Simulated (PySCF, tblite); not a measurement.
# C4H6O2Se: geometry, infrared bands and NMR shifts

What infrared bands and NMR shifts should C4H6O2Se (`CC(=O)[C@@H]([SeH])C=O`) show?

The runs use tblite 0.8.0 and PySCF 2.14.0, with density-fitted response routines of our own; the level of theory stands in each step. All values are computed, except where a source is named. Atoms are numbered from 0 throughout.

## Step 1: The starting structure

13 atoms, charge 0, multiplicity 1; geometry from: force field or distance geometry start.

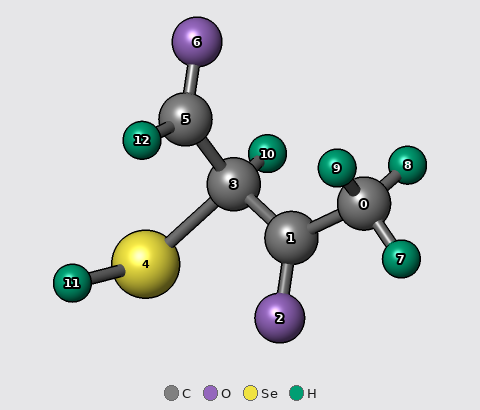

The starting geometry (carbon grey, oxygen purple, selenium yellow, hydrogen teal), atoms numbered.

## Step 2: Geometry optimisation with GFN2-xTB

What the job is given:

```
{"job": {"kind": "relax", "xc": "GFN2-xTB", "basis": "xTB"}, "charge": 0, "multiplicity": 1}
C      1.846000     0.253400     0.067500
C      0.612400    -0.475700    -0.353700
O      0.728900    -1.703100    -0.493500
C     -0.700000     0.149400    -0.590100
Se    -1.952600    -1.322600    -0.969000
C     -1.180800     0.816900     0.671200
O     -1.381800     2.024300     0.615800
H      2.706100    -0.442000     0.044900
H      2.037800     1.057500    -0.633200
H      1.759100     0.577900     1.134600
H     -0.713700     0.820000    -1.457800
H     -2.429900    -2.004600     0.333500
H     -1.336100     0.249000     1.611900
```

Started as:

```console
> OMP_NUM_THREADS=1 python probes_run.py task.json out
```

This one command runs all jobs of the session in turn.

Log:

```text
step      E/eV     max force
  0    -621.97852    4.099
  1    -622.10603    4.259
  2    -622.29049    0.887
  3    -622.37281    0.865
  4    -622.45731    0.766
  5    -622.48063    0.577
  6    -622.50290    0.412
  7    -622.51764    0.640
  8    -622.53762    0.657
  9    -622.55542    0.468
 10    -622.57425    0.396
 11    -622.58821    0.344
 12    -622.59585    0.245
 13    -622.60342    0.257
 14    -622.60940    0.209
 15    -622.61574    0.202
 16    -622.62067    0.189
 17    -622.62379    0.128
 18    -622.62570    0.125
 19    -622.62703    0.124
 20    -622.62807    0.104
 21    -622.62924    0.095
 22    -622.63080    0.130
 23    -622.63269    0.162
 24    -622.63468    0.135
 25    -622.63688    0.152
 26    -622.63967    0.175
 27    -622.64325    0.230
 28    -622.64741    0.219
 29    -622.65123    0.136
 30    -622.65395    0.127
 31    -622.65620    0.127
 32    -622.65917    0.187
 33    -622.66251    0.225
 34    -622.66294    0.560
 35    -622.66904    0.188
 36    -622.67251    0.133
 37    -622.67693    0.262
 38    -622.68324    0.332
 39    -622.68927    0.308
 40    -622.69472    0.234
 41    -622.69633    0.445
 42    -622.70306    0.243
 43    -622.70688    0.142
 44    -622.71366    0.190
 45    -622.71732    0.240
 46    -622.71978    0.120
 47    -622.72098    0.100
 48    -622.72180    0.113
 49    -622.72256    0.108
 50    -622.72324    0.069
 51    -622.72377    0.055
 52    -622.72428    0.087
 53    -622.72470    0.088
 54    -622.72506    0.060
 55    -622.72538    0.051
 56    -622.72566    0.040
 57    -622.72585    0.036
 58    -622.72597    0.026
 59    -622.72605    0.024
 60    -622.72611    0.024
 61    -622.72620    0.031
 62    -622.72632    0.037
 63    -622.72652    0.037
 64    -622.72677    0.049
 65    -622.72706    0.044
 66    -622.72735    0.047
 67    -622.72771    0.048
 68    -622.72823    0.064
 69    -622.72887    0.070
 70    -622.72940    0.069
 71    -622.72992    0.065
 72    -622.73057    0.075
 73    -622.73143    0.082
 74    -622.73246    0.109
 75    -622.73341    0.095
 76    -622.73378    0.208
 77    -622.73465    0.050
 78    -622.73509    0.046
 79    -622.73599    0.082
 80    -622.73662    0.086
 81    -622.73784    0.087
 82    -622.73893    0.100
 83    -622.73956    0.177
 84    -622.73984    0.158
 85    -622.74137    0.072
 86    -622.74209    0.079
 87    -622.74426    0.147
 88    -622.74493    0.070
 89    -622.74565    0.057
 90    -622.74620    0.055
 91    -622.74646    0.071
 92    -622.74675    0.046
 93    -622.74712    0.047
 94    -622.74719    0.027
 95    -622.74727    0.021
 96    -622.74736    0.025
 97    -622.74747    0.031
 98    -622.74772    0.042
 99    -622.74820    0.082
100    -622.74903    0.119
101    -622.75009    0.136
102    -622.75118    0.091
103    -622.75194    0.059
104    -622.75220    0.053
105    -622.75233    0.080
106    -622.75249    0.053
107    -622.75272    0.030
108    -622.75300    0.037
109    -622.75331    0.037
110    -622.75349    0.034
111    -622.75357    0.025
112    -622.75362    0.018
113    -622.75365    0.019
114    -622.75371    0.019
115    -622.75378    0.021
116    -622.75385    0.018
117    -622.75389    0.011
118    -622.75390    0.010
119    -622.75390    0.008
```

Step by step: (not every step is listed)

| step | energy from step 0 (eV) | largest force (eV/Å) |
| --- | --- | --- |
| 0 | 0.0000 | 4.0988 |
| 1 | -0.1275 | 4.2586 |
| 2 | -0.3120 | 0.8869 |
| 3 | -0.3943 | 0.8651 |
| 4 | -0.4788 | 0.7663 |
| 5 | -0.5021 | 0.5773 |
| 6 | -0.5244 | 0.4122 |
| 7 | -0.5391 | 0.6397 |
| 8 | -0.5591 | 0.6571 |
| 18 | -0.6472 | 0.1247 |
| 28 | -0.6689 | 0.2188 |
| 38 | -0.7047 | 0.3320 |
| 48 | -0.7433 | 0.1132 |
| 58 | -0.7474 | 0.0260 |
| 68 | -0.7497 | 0.0636 |
| 78 | -0.7566 | 0.0459 |
| 88 | -0.7664 | 0.0701 |
| 98 | -0.7692 | 0.0420 |
| 108 | -0.7745 | 0.0372 |
| 114 | -0.7752 | 0.0191 |
| 115 | -0.7753 | 0.0208 |
| 116 | -0.7753 | 0.0178 |
| 117 | -0.7754 | 0.0108 |
| 118 | -0.7754 | 0.0104 |
| 119 | -0.7754 | 0.0075 |

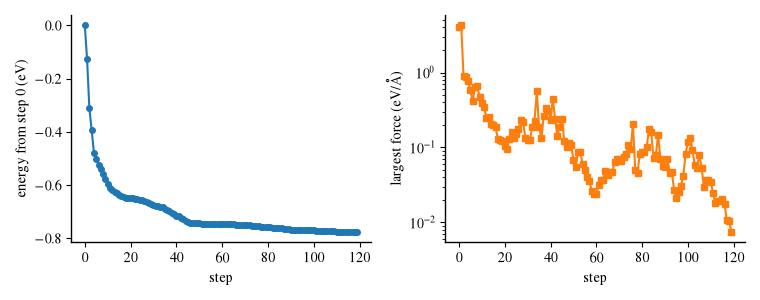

Energy and force, step by step.

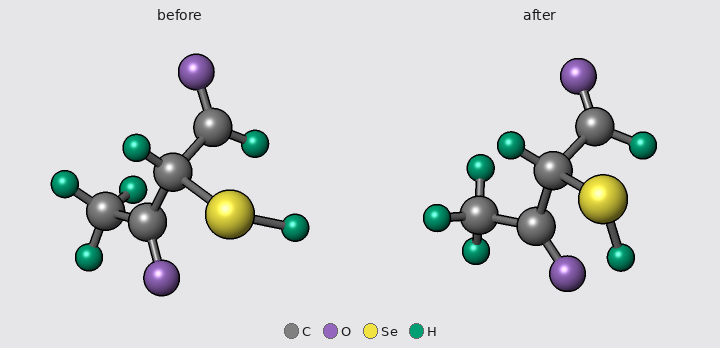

Before and after, at one scale.

Close pairs (by a distance rule), those that changed most:

| bond | before (Å) | after (Å) | change (Å) |
| --- | --- | --- | --- |
| Se4–H11 | 1.546 | 1.445 | -0.101 |
| C1–C3 | 1.473 | 1.521 | +0.048 |
| C1–O2 | 1.241 | 1.202 | -0.039 |
| C0–H9 | 1.119 | 1.088 | -0.030 |
| C5–O6 | 1.225 | 1.196 | -0.030 |
| C0–H7 | 1.106 | 1.087 | -0.019 |
| C3–Se4 | 1.970 | 1.979 | +0.009 |
| C0–H8 | 1.084 | 1.090 | +0.006 |

The final coordinates are the input of the step that follows.

## Step 3: Harmonic vibrations with GFN2-xTB

What the job is given:

```
{"job": {"kind": "ir", "xc": "GFN2-xTB", "basis": "xTB"}, "charge": 0, "multiplicity": 1}
C      1.780424     0.202969    -0.107887
C      0.520827    -0.603333    -0.076470
O      0.459012    -1.767051     0.219194
C     -0.725136     0.199097    -0.418696
Se    -2.155984    -0.996440    -1.081156
C     -1.233562     0.834955     0.852451
O     -1.162723     2.003959     1.092936
H      2.586685    -0.342814     0.375994
H      2.052991     0.388870    -1.146519
H      1.627946     1.165356     0.376938
H     -0.513638     0.970899    -1.163218
H     -1.547630    -2.165580    -0.487981
H     -1.693600     0.109600     1.546685
```

Log:

```text
mode    cm-1     km/mol
  1     -29.7      4.94
  2      53.1      5.01
  3     137.6      1.67
  4     166.2      6.61
  5     214.9      8.85
  6     233.4     27.69
  7     256.9      4.45
  8     293.8      6.23
  9     431.7     17.47
 10     532.8     10.18
 11     564.8      0.12
 12     653.4      1.81
 13     758.4     45.23
 14     846.0     14.21
 15     919.6      5.18
 16     975.5      8.78
 17     991.3     54.58
 18    1023.4     91.66
 19    1120.0     76.05
 20    1142.3      5.90
 21    1186.6    155.01
 22    1353.7     20.95
 23    1367.3     46.62
 24    1439.6     12.00
 25    1443.7     14.49
 26    1754.5    514.89
 27    1781.8    146.45
 28    2061.4    157.89
 29    2798.8     64.87
 30    2954.8      6.44
 31    3011.7      1.72
 32    3030.2      1.69
 33    3053.3      4.40
```

Which atoms move in the most intense modes:

| cm⁻¹ | km/mol | atoms |
| --- | --- | --- |
| 991 | 54.6 | H9 23 %, C0 17 %, C3 14 %, C5 13 % |
| 1023 | 91.7 | C3 27 %, C5 21 %, H9 15 %, C1 12 % |
| 1120 | 76.0 | H10 37 %, C1 24 %, H7 19 %, C0 11 % |
| 1187 | 155.0 | H10 40 %, C1 30 %, C3 16 % |
| 1754 | 514.9 | C1 44 %, O2 27 %, C5 16 %, O6 12 % |
| 1782 | 146.4 | C5 41 %, O6 29 %, C1 18 %, O2 10 % |
| 2061 | 157.9 | H11 99 % |
| 2799 | 64.9 | H12 93 % |

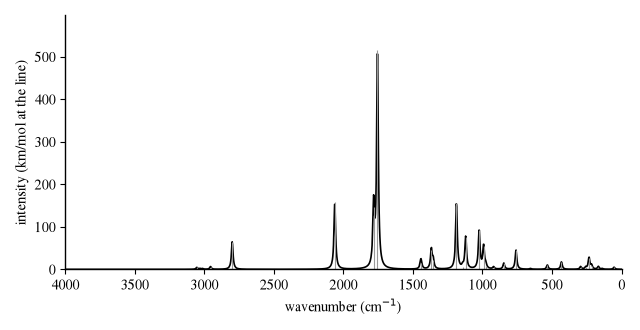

The infrared spectrum from these modes, unscaled. Lines are broadened to a width of 14 cm⁻¹ (Lorentzian).

## Step 4: Nuclear shieldings: PBE0/pcSseg-1

Settings changed since step 3:

```diff
@@ -1,2 +1,2 @@
-{"job": {"kind": "ir", "xc": "GFN2-xTB", "basis": "xTB"}, "charge": 0, "multiplicity": 1}
+{"job": {"kind": "nmr", "xc": "PBE0", "basis": "pcSseg-1"}, "charge": 0, "multiplicity": 1}
 C      1.780424     0.202969    -0.107887
```

Level: GIAO PBE0/pcSseg-1 NMR shielding, non-relativistic, gas phase.

Log:

```text
coarse grid: 53248 points
cycle   1  E = -2706.8732276454  dE =  1.176e-01  |g| = 1.238e+00  |ddm| = 3.403e+00
cycle   2  E = -2706.0254659829  dE =  8.478e-01  |g| = 2.375e+00  |ddm| = 2.963e+00
cycle   3  E = -2707.0830720546  dE = -1.058e+00  |g| = 3.072e-01  |ddm| = 2.441e+00
cycle   4  E = -2707.0986918944  dE = -1.562e-02  |g| = 1.011e-01  |ddm| = 2.751e-01
cycle   5  E = -2707.1005832820  dE = -1.891e-03  |g| = 3.030e-02  |ddm| = 1.182e-01
cycle   6  E = -2707.1008126447  dE = -2.294e-04  |g| = 9.382e-03  |ddm| = 3.868e-02
cycle   7  E = -2707.1008278548  dE = -1.521e-05  |g| = 3.758e-03  |ddm| = 8.471e-03
cycle   8  E = -2707.1008302385  dE = -2.384e-06  |g| = 1.337e-03  |ddm| = 3.477e-03
final grid: 112560 points
cycle   9  E = -2707.1008554418  dE =  7.146e-07  |g| = 2.444e-03  |ddm| = 3.572e-03
cycle  10  E = -2707.1008521311  dE =  3.311e-06  |g| = 4.900e-03  |ddm| = 5.482e-03
cycle  11  E = -2707.1008565675  dE = -4.436e-06  |g| = 3.598e-04  |ddm| = 3.705e-03
cycle  12  E = -2707.1008565972  dE = -2.971e-08  |g| = 4.184e-05  |ddm| = 3.178e-04
cycle  13  E = -2707.1008565976  dE = -3.947e-10  |g| = 1.104e-05  |ddm| = 4.263e-05
converged SCF energy = -2707.1008565976

GIAO shielding tensors (ppm)
atom      isotropic    diamagn.    paramagn.     s11        s22        s33       span
  0 C      155.898     252.081     -96.183    133.080    142.611    192.004     58.923
  1 C      -13.528     249.982    -263.510   -106.320    -40.562    106.298    212.618
  2 O     -329.758     400.418    -730.176   -912.519   -421.578    344.824   1257.343
  3 C      118.440     253.099    -134.659     92.483    119.391    143.446     50.963
  4 Se    1831.732    2997.679   -1165.947   1401.436   1648.862   2444.898   1043.462
  5 C       -7.389     248.955    -256.344    -98.964      4.680     72.118    171.081
  6 O     -333.178     398.040    -731.219   -895.400   -418.155    314.019   1209.419
  7 H       29.407      28.887       0.520     25.268     27.437     35.517     10.249
  8 H       29.398      29.245       0.153     26.323     28.003     33.866      7.543
  9 H       28.977      30.481      -1.503     25.151     29.928     31.852      6.701
 10 H       27.484      32.531      -5.047     22.850     26.751     32.850     10.000
 11 H       27.257      30.074      -2.816     17.343     23.582     40.846     23.502
 12 H       22.660      29.018      -6.358     20.079     20.986     26.916      6.837
```

Wall time 42 s (1 thread of Arm Neoverse N1, shared host); peak memory 0.84 GiB.

The references, computed at this level on geometries of the same kind, shield at (ppm): 1H TMS 31.72, 13C TMS 186.9, 17O H2O 336.1, 77Se Me2Se 1758. Their shielding less the atom's gives the shift. The references are single molecules in the gas phase, so shifts against H2O, NH3, PH3, H3PO4 or CFCl3 are not on the usual liquid scales and can be off by tens of ppm. Atoms listed in one row are averaged.

| atoms | environment | σ (ppm) | δ (ppm) |
| --- | --- | --- | --- |
| C1 | ketone carbonyl carbon | -13.5 | 200.5 |
| C5 | aldehyde carbonyl carbon | -7.4 | 194.3 |
| C3 | sp3 CH bonded to Se, α to a carbonyl | 118.4 | 68.5 |
| C0 | methyl carbon α to a carbonyl | 155.9 | 31.0 |
| H12 | hydrogen on an aldehyde carbonyl carbon | 22.66 | 9.06 |
| H11 | hydrogen on a selenium bonded to C | 27.26 | 4.46 |
| H10 | hydrogen on an sp3 CH bonded to Se, α to a carbonyl | 27.48 | 4.23 |
| H7, H8, H9 | hydrogen on a methyl carbon α to a carbonyl | 29.26 | 2.46 |
| O6 | aldehyde oxygen | -333.2 | 669.3 |
| O2 | ketone oxygen | -329.8 | 665.8 |
| Se4 | selenium bonded to C, H | 1832 | -73 |

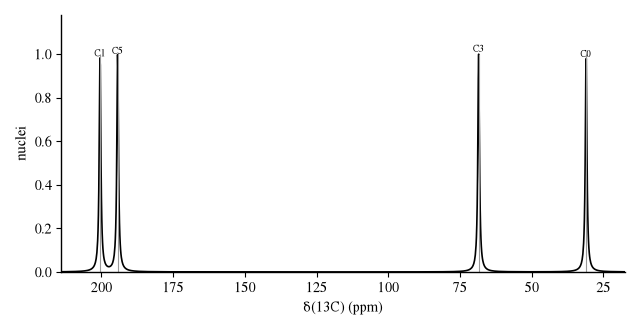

13C lines at the computed shifts, without couplings. Lines are broadened to a width of 0.68 ppm (Lorentzian).

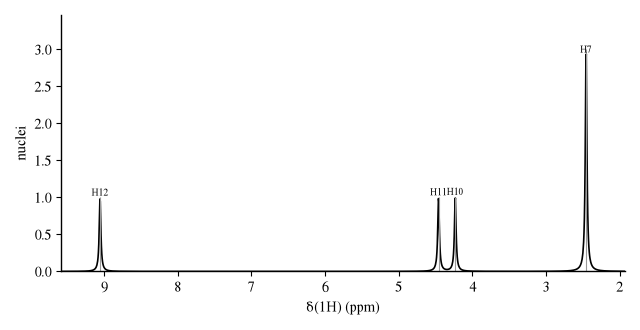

1H lines at the computed shifts, without couplings. Lines are broadened to a width of 0.03 ppm (Lorentzian).

The run also stored atomic charges by several schemes (e):

| atoms | Mulliken | IAO | Hirshfeld | ESP fit |
| --- | --- | --- | --- | --- |
| C0 | -0.24 | -0.48 | -0.12 | -0.55 |
| C1 | 0.22 | 0.40 | 0.17 | 0.58 |
| O2 | -0.34 | -0.39 | -0.20 | -0.44 |
| C3 | -0.45 | -0.33 | -0.07 | -0.45 |
| Se4 | -0.07 | 0.01 | 0.01 | -0.19 |
| C5 | 0.33 | 0.26 | 0.12 | 0.71 |
| O6 | -0.33 | -0.37 | -0.21 | -0.50 |

Mulliken charges:

C0 -0.24; C1 0.22; O2 -0.34; C3 -0.45; Se4 -0.07; C5 0.33; O6 -0.33; H7 0.15; H8 0.16; H9 0.15; H10 0.16; H11 0.16; H12 0.10

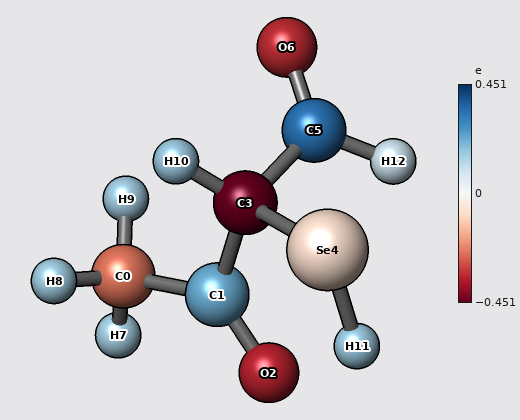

Mulliken charges, as colours on the atoms.

Mayer bond orders: C0–C1 1.01, C1–O2 2.01, C1–C3 0.85, C3–Se4 1.01, C3–C5 0.88, C5–O6 2.01.

## Step 5: What came out

| quantity | value |
| --- | --- |
| strongest single infrared mode (GFN2-xTB) | 1754 cm⁻¹, 515 km/mol |
| zero-point energy (GFN2-xTB) | 55.1 kcal/mol |
| 13C shifts against TMS (PBE0/pcSseg-1) | 200.5, 194.3, 68.5, 31.0 ppm |
| 1H shifts against TMS (PBE0/pcSseg-1, means over atoms taken as alike) | 9.06, 4.46, 4.23, 2.46 ppm |
| 17O shifts against H2O (PBE0/pcSseg-1) | 669.3, 665.8 ppm |
| 77Se shifts against Me2Se (PBE0/pcSseg-1) | -73 ppm |

Over 119 steps the energy fell by 0.775 eV; of the close pairs, Se4–H11 changed most, 1.546 to 1.445 Å. The lowest mode is imaginary (30i cm⁻¹), so the xTB geometry is not a minimum. The strongest single mode, at 1754 cm⁻¹, moves mainly C1 and O2. GFN2-xTB is a fitted tight-binding method: band positions and strengths are rough. Its intensities can rank the bands wrongly. C1 (ketone carbonyl carbon) lies farthest downfield among carbon, at 200.5 ppm; low-lying n→π* states of the double bond to the heteroatom give a large paramagnetic term (-264 ppm). The most deshielded hydrogen is H12 (hydrogen on an aldehyde carbonyl carbon), at 9.06 ppm: the formyl region, downfield of aromatic protons. Spin-orbit coupling is left out, which matters for shieldings and couplings at and beside the heavy atoms.
